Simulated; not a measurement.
# NaH/NaF: band offsets and transmission through a thin layer, part 4 of 4

Is the second crystal in NaH/NaF a barrier for electrons, for holes, or both? The lead is NaH rock salt(001) and the layer set into it NaF rock salt(001), on a common net of side 3.422 Å (+0.0 % and +3.0 % against typed lattice constants near PBE's). Layer spacings come from each crystal relaxed along the normal on that net, and the joins take the mean spacing. The first steps treat the bulk crystals alone. r2SCAN has lattice constants of its own, so the true strain differs.

r2SCAN DFT, plane waves, PAW files (the session's first sound run).

So far, slowest decay in the lead, at its filling level (Å⁻¹): step 6 (transmission through the layer, stack NaH 8 / NaF 2 …) 0.372.

## 9. Transmission through the layer, stack NaH 8 / NaF 7, barrier thickness 15.86 Å

Level of this step: r2SCAN DFT, plane waves, PAW files; ballistic transmission by layer matching, the first crystal as both leads.

System of this step: NaH (8) / NaF (7). The cell holds 30 atoms: 8 H, 15 Na and 7 F. Cell: a = 3.422 Å, b = 3.422 Å, c = 34.962 Å, α = 87.2°, β = 87.2°, γ = 90.0°. Regions: 0: NaH, 16 atoms (8 H and 8 Na); 1: NaF, 14 atoms (7 F and 7 Na). The structure's axis is c.

A thicker layer on the same net, with the same lead.

The input, input.yaml:

```yaml
crystal:
  lattice:
    - [3.422, 0.0, 0.0]
    - [0.0, 3.422, 0.0]
    - [1.711, 1.711, 34.8786321151]
  atoms:
    - { symbol: H, position: [0.0, 0.0, 0.0] }
    - { symbol: Na, position: [0.5, 0.5, 0.0] }
    - { symbol: H, position: [0.4657946882, 0.4657946882, 0.0684106236] }
    - { symbol: Na, position: [-0.0342053118, -0.0342053118, 0.0684106236] }
    - { symbol: H, position: [-0.0684106236, -0.0684106236, 0.1368212472] }
    - { symbol: Na, position: [0.4315893764, 0.4315893764, 0.1368212472] }
    - { symbol: H, position: [0.3973840646, 0.3973840646, 0.2052318708] }
    - { symbol: Na, position: [-0.1026159354, -0.1026159354, 0.2052318708] }
    - { symbol: H, position: [-0.1368212472, -0.1368212472, 0.2736424944] }
    - { symbol: Na, position: [0.3631787528, 0.3631787528, 0.2736424944] }
    - { symbol: H, position: [0.328973441, 0.328973441, 0.3420531179] }
    - { symbol: Na, position: [-0.171026559, -0.171026559, 0.3420531179] }
    - { symbol: H, position: [-0.2052318708, -0.2052318708, 0.4104637415] }
    - { symbol: Na, position: [0.2947681292, 0.2947681292, 0.4104637415] }
    - { symbol: H, position: [0.2605628174, 0.2605628174, 0.4788743651] }
    - { symbol: Na, position: [-0.2394371826, -0.2394371826, 0.4788743651] }
    - { symbol: F, position: [-0.2727082317, -0.2727082317, 0.5454164634] }
    - { symbol: Na, position: [0.2272917683, 0.2272917683, 0.5454164634] }
    - { symbol: F, position: [0.1949549818, 0.1949549818, 0.6100900365] }
    - { symbol: Na, position: [-0.3050450182, -0.3050450182, 0.6100900365] }
    - { symbol: F, position: [-0.3373818048, -0.3373818048, 0.6747636095] }
    - { symbol: Na, position: [0.1626181952, 0.1626181952, 0.6747636095] }
    - { symbol: F, position: [0.1302814087, 0.1302814087, 0.7394371826] }
    - { symbol: Na, position: [-0.3697185913, -0.3697185913, 0.7394371826] }
    - { symbol: F, position: [-0.4020553778, -0.4020553778, 0.8041107556] }
    - { symbol: Na, position: [0.0979446222, 0.0979446222, 0.8041107556] }
    - { symbol: F, position: [0.0656078357, 0.0656078357, 0.8687843286] }
    - { symbol: Na, position: [-0.4343921643, -0.4343921643, 0.8687843286] }
    - { symbol: F, position: [-0.4667289508, -0.4667289508, 0.9334579017] }
    - { symbol: Na, position: [0.0332710492, 0.0332710492, 0.9334579017] }
kpoints:
  mp_grid: { grid: [8, 8, 1] }
scf:
  occupations: { method: fixed }
  max_iter: 120
hamiltonian:
  xc: r2scan
output:
  eigenvalues: true
  dos: { projected: true, e_range: [-5, 7], de: 0.05 }
  transmission:
    leads: [[6, 8]]
    kpoints: [[0.0, 0.0], [0.0, 0.5]]
    e_range: [-1.5, 6.4]
    de: 0.1
  write_potential: true
  write_density: true
  volumetric_format: npy
checkpoint:
  write: b7.run
  compress: false
  write_wavefunctions: false
```

Run with:

```
dft run input.yaml --threads 4 --pin off --max-ram 8192MiB --backend cpu --events-out ev --progress --plain --runs-dir out
```

Numbers of over 12 decimals in the logs are rounded to 6 here.

The program printed:

```text
[...]
Crystal: 30 atoms, lattice volume = 408.432 Å³
Basis set: ecut = 500 eV, 10339 PW (Γ), exchange–correlation on 100×100×1024 points (64 copies of the dense FFT grid, shifted against one another)
Bands: 126, of which v1, the nominal top of the filled ones, is band 96 counted from 1 (95 counted from 0)
Symmetry: 4 space group operations
k-points: 21 of 64
[...]
k-point 20: bands = [... 92 lower, 1.5615, 1.5615, 1.6068, 1.6068, 6.8432, 6.8432, 7.0693, 7.0693, ... 26 higher]
--- Transmission ---
  basis      : 121 plane waves across, 50 finite elements along
  points     : 2, as listed
[...]
channels       : 0.000000e0 a spin
[...]
slowest decay  : 0.3667 /Å at (0.0000, 0.0000)
  junction   : crystal 0 to crystal 0, 8.72 to 41.21 Å
    transmission   : 0.000000e0 a spin
[...]
[key lines of the parts left out:]
SCF converged after 7 iterations
Free energy (F): -28150.357091 eV
Fermi energy:    1.606798 eV
```

Elapsed: 50 s, on 4 threads of Arm Neoverse V1, shared host; peak memory 2.5 GiB.

At the listed wavevectors the lead's channels close after -0.10 eV and open again at +4.50 eV (grid energies). At +4.70 eV, 0.2 eV over the upper of these grid energies, the mean transmission is 2.2e-12, and at -0.30 eV it is 7.5e-9. In the worse lead the potential repeats within 0.2 meV, which the program lets pass.

## 10. Comparing the runs

Times are for 4 threads of Arm Neoverse V1, shared host. Results by setting:

```tsv
no.	barrier thickness (Å)	potential step in the lower lead (meV)	time	memory (GiB)
1	4.58	0.2	17 s	1.3
2	6.83	0.1	26 s	1.6
3	11.34	0.4	35 s	2.0
4	15.86	0.2	50 s	2.5
```

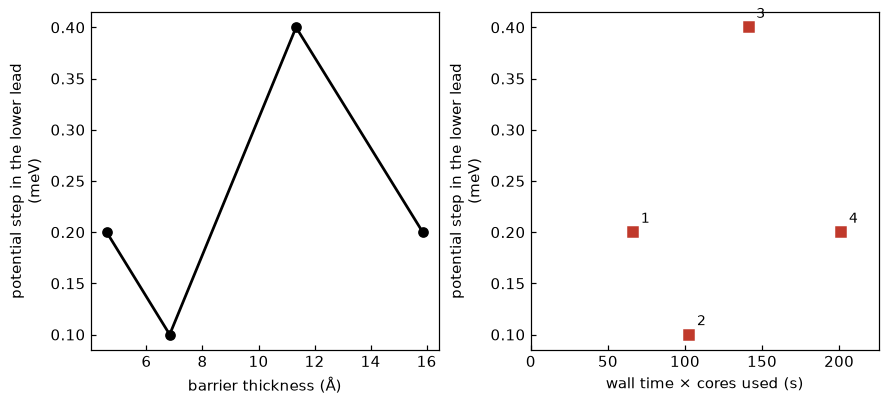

The series as plots; the last panel sets the first result against cost, with the runs numbered as in the table.

The runs together. Transmission, mean over the listed wavevectors against energy, zero at the highest filled level on the SCF mesh:

```tsv
energy (eV)	4.58	6.83	11.34	15.86
-1.00	0.0117	1.0e-3	7.2e-6	5.2e-8
0.00	0	0	0	0
1.00	0	0	0	0
2.00	0	0	0	0
3.00	0	0	0	0
4.00	0	0	0	0
5.00	7.6e-4	7.4e-5	2.3e-8	6.2e-12
5.40	0.300	0.153	0.496	0.172
5.60	0.486	0.288	0.408	0.498
5.80	0.502	0.345	0.380	0.444
6.00	0.495	0.388	0.389	0.402
```

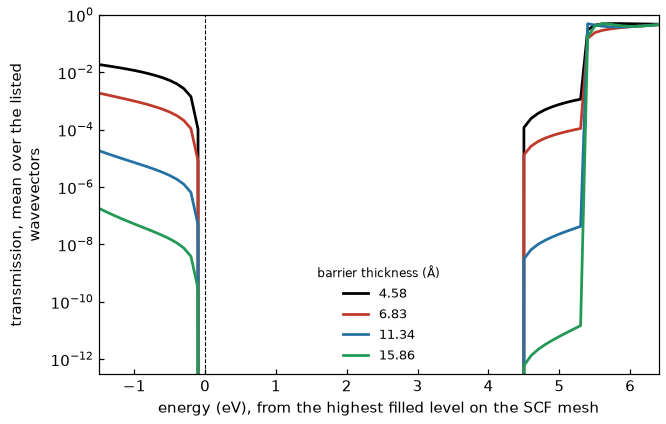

Transmission, mean over the listed wavevectors, plotted against energy.

## 11. Band offsets

This step: Band offsets by the line-up of averaged potentials, r2SCAN DFT, plane waves, PAW files.

The middles of both crystals in the thickest stack are taken as bulk-like. The averaged potential there ties each bulk run's band edges to one scale.

The input, align.yaml:

```yaml
offset:
  left: { bulk: { run: NaH.run }, window: [6.529, 11.301], period: 2.3861 }
  right: { bulk: { run: NaF.run }, window: [24.131, 28.643], period: 2.2557 }
  interface: { run: b7.run, axis: 3 }
```

Run with:

```
dft align-bands align.yaml -- --threads 4 --pin off
```

The program printed:

```text
valence offset -2.986 eV, conduction offset -0.556 eV (right less left)
  left: levels by r2scan on the potential of r2scan; from 6.53 to 11.30 Å its average varies by 0.0002 eV and climbs by +0.0001; the bulk's density to 0.00 %
  right: levels by r2scan on the potential of r2scan; from 24.13 to 28.64 Å its average varies by 0.0002 eV and climbs by -0.0001; the bulk's density to 0.00 %
  line-up -1.4409 eV
```

It took 0.1 s on 4 threads.

Numbers from this step:

```
valence-band offset                            : -2.986 eV
conduction-band offset                         : -0.5559 eV
line-up of the mean potentials                 : -1.441 eV
climb of the potential across the left window  : 9.84e-5 eV
climb of the potential across the right window : -6.05e-5 eV
```

The valence offset is -2.99 eV. Inside the windows the averaged potential varies by 2.0e-4 eV at most, within the program's limit of 0.03 eV. By hand: the valence edge lies -0.483 eV from the mean potential in the first crystal and -2.028 eV in the second, and the means differ by -1.441 eV across the join, so the offset is (-2.028) − (-0.483) + (-1.441) = -2.986 eV.

## 12. The alignment as a diagram

This step: Band alignment, r2SCAN DFT, plane waves, PAW files.

No new run: the edges on one scale.

Band alignment, in eV, zero at the valence edge of the left side:

```tsv
	conduction bottom	valence top
NaH (r2SCAN)	4.37	0.00
NaF (r2SCAN)	3.81	-2.99
```

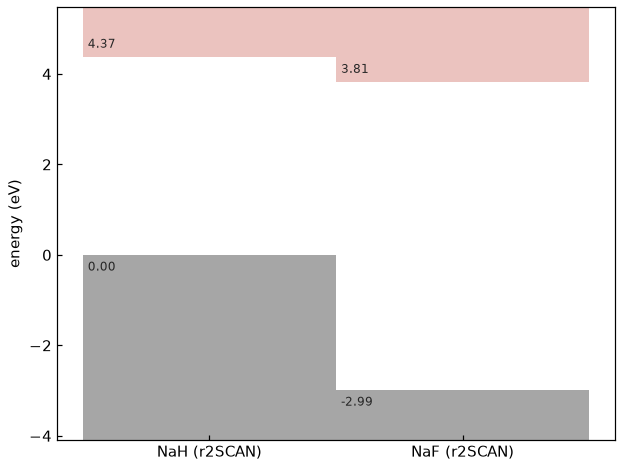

Band alignment. Shaded: valence and conduction bands.

## 13. Outcome

```yaml
valence_band_offset_barrier_less_lead: -2.99 eV
conduction_band_offset_barrier_less_lead: -0.556 eV
```

On joins as laid the valence offset is -2.99 eV and the conduction offset -0.56 eV. The gaps are staggered (type II): the layer blocks holes and collects electrons. The offsets join the lowest edges, whatever their valley, so carriers of one wavevector can meet a higher barrier. r2SCAN still narrows gaps, if less than LDA and GGA do, and that error enters the offsets. The transmission is the mean over the listed wavevectors alone, without spin-orbit coupling.

[Logs are printed without paths, hosts, clocks, repeated set-up lines and the standing remarks that a program may print on its own settings, such as how far it seeks lower states.]

[Hosts, paths, dates, database ids (printed as entryN), source tags and the programs' standing remarks are cut or masked in the printed files.]
